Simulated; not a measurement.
# AlFH5NO2: reaction (ligand exchange), part 3 of 4

Aim: the minimum-energy path and barrier of the reaction (ligand exchange). The ends are relaxed first, then joined by a nudged elastic band. Meant to form: Al1–F9, H10–N2; to break: Al1–N2, H10–F9. The start is a guess near the saddle point, from which both ends are pulled out.

RKS CAM-B3LYP/def2-SVP.

## (8) Nudged elastic band

crystal.atoms is end A as relaxed above, and neb.final_atoms is end B, turned to lie on A. With 7 inner images the band has 9 in all. The start path is listed, through a guess of the saddle.

Input file input.yaml:

```yaml
crystal:
  periodic: [false, false, false]
  atoms:
    - { symbol: Al, position_ang: [-0.102501, 0.335222, 0.056982] }
    - { symbol: "N", position_ang: [0.005482, 0.228114, 2.049995] }
    - { symbol: H, position_ang: [-0.721482, -0.394929, 2.405957] }
    - { symbol: H, position_ang: [0.924724, -0.158087, 2.276207] }
    - { symbol: O, position_ang: [1.483006, -0.269542, -0.199982] }
    - { symbol: H, position_ang: [1.873646, -0.454139, -1.055222] }
    - { symbol: O, position_ang: [-1.466768, -0.657307, -0.255136] }
    - { symbol: H, position_ang: [-2.187096, -0.414189, -0.8387] }
    - { symbol: F, position_ang: [-0.343432, 1.980062, -0.187744] }
    - { symbol: H, position_ang: [-0.092378, 1.142693, 2.493443] }
basis:
  gaussian: { orbitals: def2-SVP }
hamiltonian:
  xc: cam_b3lyp
neb:
  order_check: false
  images: 7
  f_tol: 0.05
  max_iterations: 60
  final_atoms:
    - { symbol: Al, position_ang: [-0.11166234, 0.34636199, 0.06633115] }
    - { symbol: "N", position_ang: [-0.00531072, 0.22615073, 2.05370851] }
    - { symbol: H, position_ang: [-0.80855346, -0.31660743, 2.37776505] }
    - { symbol: H, position_ang: [0.85818132, -0.25766034, 2.30752692] }
    - { symbol: O, position_ang: [1.3934174, -0.39147391, -0.30435089] }
    - { symbol: H, position_ang: [1.92052787, -0.2235276, -1.08656529] }
    - { symbol: O, position_ang: [-1.58647931, -0.52176571, -0.07389032] }
    - { symbol: H, position_ang: [-2.0737357, -0.66894849, -0.88547272] }
    - { symbol: F, position_ang: [-0.1954343, 2.00205053, -0.21130662] }
    - { symbol: H, position_ang: [-0.01774975, 1.14331823, 2.50205422] }
  initial_path:
    images:
      - { positions_ang: [[-0.102501, 0.335222, 0.056982], [0.005482, 0.228114, 2.049995], [-0.721482, -0.394929, 2.405957], [0.924724, -0.158087, 2.276207], [1.483006, -0.269542, -0.199982], [1.873646, -0.454139, -1.055222], [-1.466768, -0.657307, -0.255136], [-2.187096, -0.414189, -0.8387], [-0.343432, 1.980062, -0.187744], [-0.092378, 1.142693, 2.493443]] }
      - { positions_ang: [[-0.07831503, 0.25627782, 0.04171789], [0.00985434, 0.16077433, 2.10372932], [-0.75145736, -0.38249534, 2.50396231], [0.91872831, -0.05997394, 2.40501086], [1.49325912, -0.18315648, -0.37806656], [1.86567995, -0.55681169, -1.06553551], [-1.48959097, -0.49036027, -0.41011444], [-2.15213605, -0.52367492, -0.79985931], [-0.32902467, 1.95211822, 0.0283664], [-0.11379666, 1.16520026, 2.31658904]] }
      - { positions_ang: [[-0.05412905, 0.17733363, 0.02645378], [0.01422669, 0.09343467, 2.15746363], [-0.78143272, -0.37006168, 2.60196762], [0.91273263, 0.03813912, 2.53381472], [1.50351224, -0.09677096, -0.55615112], [1.8577139, -0.65948437, -1.07584902], [-1.51241394, -0.32341354, -0.56509287], [-2.11717609, -0.63316084, -0.76101862], [-0.31461733, 1.92417445, 0.24447681], [-0.13521533, 1.18770752, 2.13973507]] }
      - { positions_ang: [[-0.02994308, 0.09838945, 0.01118967], [0.01859903, 0.026095, 2.21119795], [-0.81140808, -0.35762802, 2.69997294], [0.90673694, 0.13625217, 2.66261858], [1.51376537, -0.01038544, -0.73423568], [1.84974785, -0.76215706, -1.08616254], [-1.5352369, -0.1564668, -0.72007131], [-2.08221614, -0.74264676, -0.72217793], [-0.30021, 1.89623067, 0.46058721], [-0.15663399, 1.21021478, 1.96288111]] }
      - { positions_ang: [[-0.0057571, 0.01944527, -0.00407444], [0.02297138, -0.04124467, 2.26493226], [-0.84138344, -0.34519436, 2.79797825], [0.90074126, 0.23436523, 2.79142245], [1.52401849, 0.07600007, -0.91232024], [1.8417818, -0.86482974, -1.09647605], [-1.55805987, 0.01047993, -0.87504975], [-2.04725619, -0.85213268, -0.68333724], [-0.28580266, 1.86828689, 0.67669762], [-0.17805265, 1.23272204, 1.78602714]] }
      - { positions_ang: [[-0.03223341, 0.10117445, 0.01352696], [0.01590085, 0.02560418, 2.21212632], [-0.83317595, -0.33804762, 2.69292495], [0.89010127, 0.11135884, 2.67044857], [1.49136822, -0.04086842, -0.76032791], [1.86146832, -0.70450421, -1.09399836], [-1.56516473, -0.12258148, -0.67475989], [-2.05387607, -0.80633663, -0.73387111], [-0.26321057, 1.9017278, 0.45469656], [-0.13797693, 1.21037109, 1.96503391]] }
      - { positions_ang: [[-0.05870972, 0.18290363, 0.03112835], [0.00883033, 0.09245303, 2.15932038], [-0.82496845, -0.33090089, 2.58787165], [0.87946129, -0.01164755, 2.54947468], [1.45871794, -0.15773692, -0.60833557], [1.88115484, -0.54417867, -1.09152067], [-1.57226959, -0.25564289, -0.47447003], [-2.06049594, -0.76054058, -0.78440498], [-0.24061848, 1.93516871, 0.2326955], [-0.0979012, 1.18802014, 2.14404068]] }
      - { positions_ang: [[-0.08518603, 0.26463281, 0.04872975], [0.0017598, 0.15930188, 2.10651445], [-0.81676096, -0.32375416, 2.48281835], [0.8688213, -0.13465395, 2.4285008], [1.42606767, -0.27460541, -0.45634323], [1.90084135, -0.38385313, -1.08904298], [-1.57937445, -0.3887043, -0.27418018], [-2.06711582, -0.71474454, -0.83493885], [-0.21802639, 1.96860962, 0.01069444], [-0.05782548, 1.16566918, 2.32304745]] }
      - { positions_ang: [[-0.11166234, 0.34636199, 0.06633115], [-0.00531072, 0.22615073, 2.05370851], [-0.80855346, -0.31660743, 2.37776505], [0.85818132, -0.25766034, 2.30752692], [1.3934174, -0.39147391, -0.30435089], [1.92052787, -0.2235276, -1.08656529], [-1.58647931, -0.52176571, -0.07389032], [-2.0737357, -0.66894849, -0.88547272], [-0.1954343, 2.00205053, -0.21130662], [-0.01774975, 1.14331823, 2.50205422]] }
```

Started as:

```sh
dft run input.yaml --threads 4 --pin off --max-ram 5120MiB --backend cpu --events-out ev --progress --plain --runs-dir out
```

The log of the run, cut to the lines that bear on the results:

```text
Warning: RAYON_NUM_THREADS=4 ignored (pool sized by the plan → 4); use --threads N
[...]
Functional definition: CAM-B3LYP
[...]
1006 factors; integrals over basis functions are off by at most 3.9e-4 eV
316 factors; integrals over basis functions are off by at most 1.0e-6 eV
[...]
mean field -14974.68725708 eV, -550.3096064902 hartree, gradient 1.1e-5 eV, S^2 0.000000; 0 other end points of the search recorded, 0 dependent functions left out
[...]
1006 factors; integrals over basis functions are off by at most 8.0e-4 eV
316 factors; integrals over basis functions are off by at most 7.2e-7 eV
[...]
mean field -14970.31643780 eV, -550.1489818442 hartree, gradient 1.2e-5 eV, S^2 0.000000; 0 other end points of the search recorded, 0 dependent functions left out
[...]
reference -14970.31655601 eV, -550.1489861883 hartree; 25, 25 occupied and 74, 74 virtual orbitals, 1006 factors
[...]
NEB iter   1: max|band force component| = 3.030e1 eV/Å  barrier→ = 4.4989 eV  barrier← = 4.4983 eV  Δτ_max = 0.2000 Å  (234 SCF iters)
```

## (9) The output, continued: band between the two ends

The log, continued, cut to the lines that bear on the results:

```text
NEB iter   2: max|band force component| = 2.326e0 eV/Å  barrier→ = 1.7171 eV  barrier← = 1.7165 eV  Δτ_max = 0.2000 Å  (211 SCF iters)
[...]
NEB iter  11: max|band force component| = 3.786e-1 eV/Å  barrier→ = 0.1540 eV  barrier← = 0.1534 eV  CI = image 4  Δτ_max = 0.1032 Å  (200 SCF iters)
[...]
NEB iter  20: max|band force component| = 3.822e-1 eV/Å  barrier→ = 0.1965 eV  barrier← = 0.1959 eV  CI = image 4  Δτ_max = 0.0809 Å  (206 SCF iters)
[...]
WARN: NEB: the barrier is in doubt: the path turns back at the climbing image. Check it with more images (neb.images), a lower neb.f_tol or relaxed end points
[...]
Atom 5 at     1.844530    -0.538037    -1.068463 Å, force     0.001082     0.014779    -0.003161 eV/Å
Atom 6 at    -1.496260    -0.606313    -0.184622 Å, force     0.017933    -0.017800     0.015971 eV/Å
Atom 7 at    -2.123947    -0.511051    -0.901869 Å, force     0.002637     0.018001     0.002703 eV/Å
Atom 8 at    -0.278273     1.994560    -0.191112 Å, force     0.002017    -0.008381    -0.015694 eV/Å
Atom 9 at    -0.088864     1.182372     2.482549 Å, force     0.000910    -0.002672    -0.011331 eV/Å
Dipole moment:    -0.023671    -0.227870     0.670243 e Å
this run last wrote the band of iteration 40 to <dir>
```

Run time: 9.7 min. Hardware: 4 threads of Arm Neoverse N1, shared host; peak memory 0.26 GiB.

## (10) What the band shows

The 7 inner images lie between the fixed ends 0 and 8. Energy is taken from image 0, and the path length is the program's own coordinate along the band.

| image | path (Å) | energy (eV) | Al1–F9 (Å) | H10–N2 (Å) | Al1–N2 (Å) | H10–F9 (Å) | band force (eV/Å) |
| --- | --- | --- | --- | --- | --- | --- | --- |
| 0 | 0.000 | 0.0000 | 1.68 | 1.02 | 2.00 | 2.82 | - |
| 1 | 0.055 | 0.0001 | 1.68 | 1.02 | 2.00 | 2.82 | 0.008 |
| 2 | 0.110 | 0.0003 | 1.68 | 1.02 | 2.00 | 2.83 | 0.012 |
| 3 | 0.165 | 0.0009 | 1.68 | 1.02 | 1.99 | 2.82 | 0.010 |
| 4* | 0.220 | 0.0024 | 1.68 | 1.02 | 1.99 | 2.80 | 0.043 |
| 5 | 0.383 | 0.0001 | 1.68 | 1.02 | 2.00 | 2.83 | 0.016 |
| 6 | 0.547 | 0.0006 | 1.68 | 1.02 | 1.99 | 2.85 | 0.003 |
| 7 | 0.710 | 0.0008 | 1.68 | 1.02 | 1.99 | 2.86 | 0.002 |
| 8 | 0.873 | 0.0006 | 1.68 | 1.02 | 1.99 | 2.85 | - |

The star marks the climbing image.

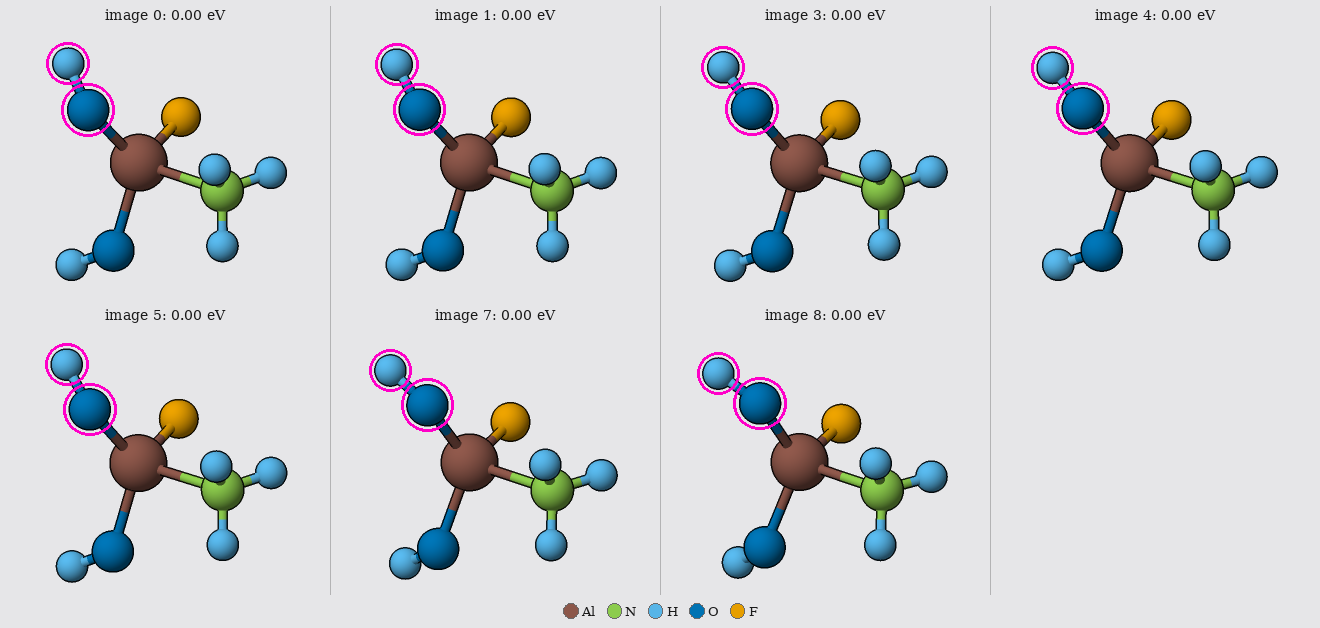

The images of the last band, seen from a chosen angle. Ringed: H8, O7. Sticks join atoms closer than a bonding distance in each image.

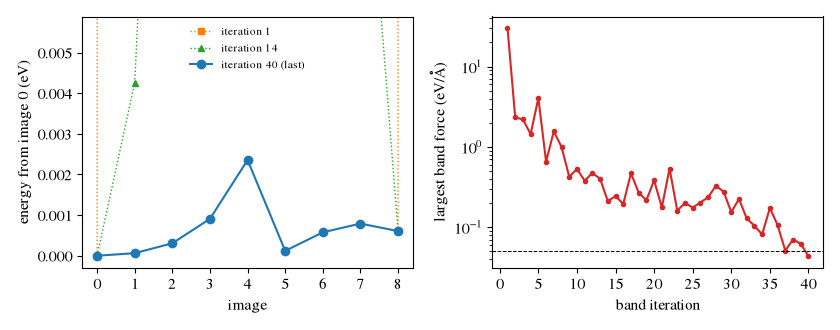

Left: energy of each image for early iterations and the last one (lines only join the points; early values far above the last band run off the scale). Right: the largest band force by iteration, with the threshold dashed.

The top of the band by iteration:

```csv
iteration,highest image above image 0 (eV),largest band force (eV/Å)
1,4.4989,30.300
4,0.9263,1.443
7,0.4202,1.560
10,0.1437,0.530
13,0.1790,0.399
16,0.2232,0.194
19,0.2495,0.216
22,0.1963,0.537
25,0.1500,0.176
28,0.0896,0.327
31,0.0582,0.224
34,0.0185,0.081
37,0.0123,0.051
40,0.0024,0.043
```

The band as a trajectory file:

```xyz
10
image=0 dE=0.0000
Al   -0.103    0.335    0.057
N     0.005    0.228    2.050
H    -0.721   -0.395    2.406
H     0.925   -0.158    2.276
O     1.483   -0.270   -0.200
H     1.874   -0.454   -1.055
O    -1.467   -0.657   -0.255
H    -2.187   -0.414   -0.839
F    -0.343    1.980   -0.188
H    -0.092    1.143    2.493
10
image=1 dE=0.0001
Al   -0.103    0.338    0.059
N     0.006    0.230    2.051
H    -0.729   -0.387    2.401
H     0.920   -0.164    2.283
O     1.478   -0.273   -0.209
H     1.877   -0.441   -1.063
O    -1.479   -0.648   -0.226
H    -2.174   -0.445   -0.853
F    -0.335    1.983   -0.190
H    -0.088    1.145    2.493
10
image=2 dE=0.0003
Al   -0.100    0.336    0.062
N     0.003    0.243    2.052
H    -0.745   -0.361    2.398
H     0.909   -0.161    2.297
O     1.473   -0.295   -0.206
H     1.873   -0.459   -1.061
O    -1.493   -0.635   -0.198
H    -2.153   -0.470   -0.873
F    -0.310    1.980   -0.212
H    -0.083    1.163    2.488
10
image=3 dE=0.0009
Al   -0.089    0.340    0.061
N    -0.011    0.256    2.053
H    -0.770   -0.340    2.388
H     0.887   -0.155    2.313
O     1.479   -0.309   -0.197
H     1.870   -0.507   -1.049
O    -1.490   -0.616   -0.195
H    -2.130   -0.497   -0.898
F    -0.277    1.987   -0.213
H    -0.097    1.178    2.483
10
image=4 dE=0.0024
Al   -0.089    0.344    0.066
N    -0.002    0.259    2.054
H    -0.763   -0.336    2.387
H     0.895   -0.152    2.319
O     1.476   -0.299   -0.217
H     1.845   -0.538   -1.068
O    -1.496   -0.606   -0.185
H    -2.124   -0.511   -0.902
F    -0.278    1.995   -0.191
H    -0.089    1.182    2.483
10
image=5 dE=0.0001
Al   -0.096    0.324    0.054
N    -0.005    0.252    2.048
H    -0.761   -0.336    2.404
H     0.895   -0.165    2.293
O     1.480   -0.313   -0.181
H     1.892   -0.479   -1.030
O    -1.483   -0.647   -0.224
H    -2.173   -0.441   -0.857
F    -0.302    1.966   -0.234
H    -0.073    1.177    2.473
10
image=6 dE=0.0006
Al   -0.099    0.337    0.063
N    -0.007    0.243    2.053
H    -0.779   -0.333    2.391
H     0.882   -0.195    2.303
O     1.460   -0.326   -0.211
H     1.894   -0.409   -1.061
O    -1.518   -0.604   -0.159
H    -2.130   -0.522   -0.892
F    -0.269    1.983   -0.230
H    -0.061    1.165    2.489
10
image=7 dE=0.0008
Al   -0.106    0.344    0.067
N    -0.004    0.231    2.054
H    -0.790   -0.334    2.381
H     0.875   -0.226    2.303
O     1.428   -0.357   -0.253
H     1.905   -0.313   -1.082
O    -1.556   -0.557   -0.109
H    -2.106   -0.594   -0.893
F    -0.230    1.995   -0.222
H    -0.043    1.149    2.501
10
image=8 dE=0.0006
Al   -0.112    0.346    0.066
N    -0.005    0.226    2.054
H    -0.809   -0.317    2.378
H     0.858   -0.258    2.308
O     1.393   -0.391   -0.304
H     1.921   -0.224   -1.087
O    -1.586   -0.522   -0.074
H    -2.074   -0.669   -0.885
F    -0.195    2.002   -0.211
H    -0.018    1.143    2.502
```

## (11) Vibrations at the top

The geometry is the highest inner image of the first converged band.

Input file input.yaml:

```yaml
crystal:
  periodic: [false, false, false]
  atoms:
    - { symbol: Al, position_ang: [-0.089084, 0.344302, 0.065716] }
    - { symbol: "N", position_ang: [-0.002352, 0.259311, 2.054337] }
    - { symbol: H, position_ang: [-0.763158, -0.335997, 2.387278] }
    - { symbol: H, position_ang: [0.894854, -0.151906, 2.319329] }
    - { symbol: O, position_ang: [1.475755, -0.299342, -0.217344] }
    - { symbol: H, position_ang: [1.84453, -0.538037, -1.068463] }
    - { symbol: O, position_ang: [-1.49626, -0.606313, -0.184622] }
    - { symbol: H, position_ang: [-2.123947, -0.511051, -0.901869] }
    - { symbol: F, position_ang: [-0.278273, 1.99456, -0.191112] }
    - { symbol: H, position_ang: [-0.088864, 1.182372, 2.482549] }
basis:
  gaussian: { orbitals: def2-SVP }
hamiltonian:
  xc: cam_b3lyp
phonons: {}
```

Started as:

```sh
dft run input.yaml --threads 4 --pin off --max-ram 5120MiB --backend cpu --events-out ev --progress --plain --runs-dir out
```

The log of the run, cut to the lines that bear on the results:

```text
Warning: RAYON_NUM_THREADS=4 ignored (pool sized by the plan → 4); use --threads N
[...]
[... 1 set-up line as earlier in the session ...]
[...]
1006 factors; integrals over basis functions are off by at most 4.0e-4 eV
316 factors; integrals over basis functions are off by at most 1.1e-6 eV
[...]
mean field -14974.68490121 eV, -550.3095199135 hartree, gradient 1.2e-5 eV, S^2 0.000000; 0 other end points of the search recorded, 0 dependent functions left out
[...]
Atom 7 at    -2.123947    -0.511051    -0.901869 Å, force     0.002656     0.017999     0.002725 eV/Å
Atom 8 at    -0.278273     1.994560    -0.191112 Å, force     0.002040    -0.008448    -0.015696 eV/Å
Atom 9 at    -0.088864     1.182372     2.482549 Å, force     0.000909    -0.002686    -0.011337 eV/Å
Dipole moment:    -0.023670    -0.227871     0.670243 e Å
Vibrations: 21.99 125.36 161.29 167.32 199.35 258.79 267.67 288.99 499.74 547.04 594.58 637.98 651.80 710.48 894.18 916.10 1182.56 1613.11 1615.42 3483.18 3608.73 3611.88 3983.27 3985.07 cm⁻¹, zero-point energy 1.861368 eV
```

Wall time 87 s (4 threads of Arm Neoverse N1, shared host); peak memory 0.24 GiB.

Of 24 modes, none is imaginary by more than 30 cm⁻¹.

## (12) A trajectory let go at the top

It starts at the highest inner image of the first converged band: 200 steps of 0.5 fs at constant energy, with velocities drawn for 300 K.

input.yaml, as its differences from that of step 11:

```diff
@@ -17,2 +17,8 @@
   xc: cam_b3lyp
-phonons: {}
+md:
+  timestep: 0.5
+  n_steps: 200
+  ensemble: nve
+  temperature: 300.0
+  initial_velocities: maxwell_boltzmann
+  seed: 9145
```

Started as:

```sh
dft run input.yaml --threads 4 --pin off --max-ram 5120MiB --backend cpu --events-out ev --progress --plain --runs-dir out
```

The log of the run, cut to the lines that bear on the results:

```text
Warning: RAYON_NUM_THREADS=4 ignored (pool sized by the plan → 4); use --threads N
[...]
[... 1 set-up line as earlier in the session ...]
[...]
1006 factors; integrals over basis functions are off by at most 4.0e-4 eV
316 factors; integrals over basis functions are off by at most 1.1e-6 eV
[...]
mean field -14974.68490121 eV, -550.3095199135 hartree, gradient 1.2e-5 eV, S^2 0.000000; 0 other end points of the search recorded, 0 dependent functions left out
[...]
md step    96: t =    48.00 fs  T =   158.4 K  F+E_penalty+E_count = -14974.53676350 eV  E_kin = 0.163797 eV  conserved = -14974.37296685 eV  (30 SCF iters)
md step    97: t =    48.50 fs  T =   140.9 K  F+E_penalty+E_count = -14974.51801005 eV  E_kin = 0.145658 eV  conserved = -14974.37235189 eV  (30 SCF iters)
md step    98: t =    49.00 fs  T =   119.0 K  F+E_penalty+E_count = -14974.49449418 eV  E_kin = 0.123035 eV  conserved = -14974.37145955 eV  (31 SCF iters)
```

## (13) The output, continued: dynamics from the highest image of the converged band

The log, continued, cut to the lines that bear on the results:

```text
md step    99: t =    49.50 fs  T =   105.8 K  F+E_penalty+E_count = -14974.48029012 eV  E_kin = 0.109391 eV  conserved = -14974.37089951 eV  (30 SCF iters)
[...]
md step   124: t =    62.00 fs  T =   202.3 K  F+E_penalty+E_count = -14974.58254830 eV  E_kin = 0.209150 eV  conserved = -14974.37339866 eV  (30 SCF iters)
[...]
Atom 6 at    -1.468843    -0.646995    -0.252619 Å, force     0.215504     0.463550    -0.139205 eV/Å
Atom 7 at    -2.209819    -0.217517    -0.689966 Å, force    -0.097635    -0.134435     0.013785 eV/Å
Atom 8 at    -0.329030     2.015776    -0.118890 Å, force     0.131731    -0.349085    -0.220257 eV/Å
Atom 9 at    -0.074028     1.222277     2.451554 Å, force    -0.047339     1.591602     0.642396 eV/Å
Dipole moment:    -0.010955    -0.023780     0.688337 e Å
```

It took 7 min on 4 threads of Arm Neoverse N1, shared host; peak memory 0.24 GiB.

(Continued in part 4 of 4.)
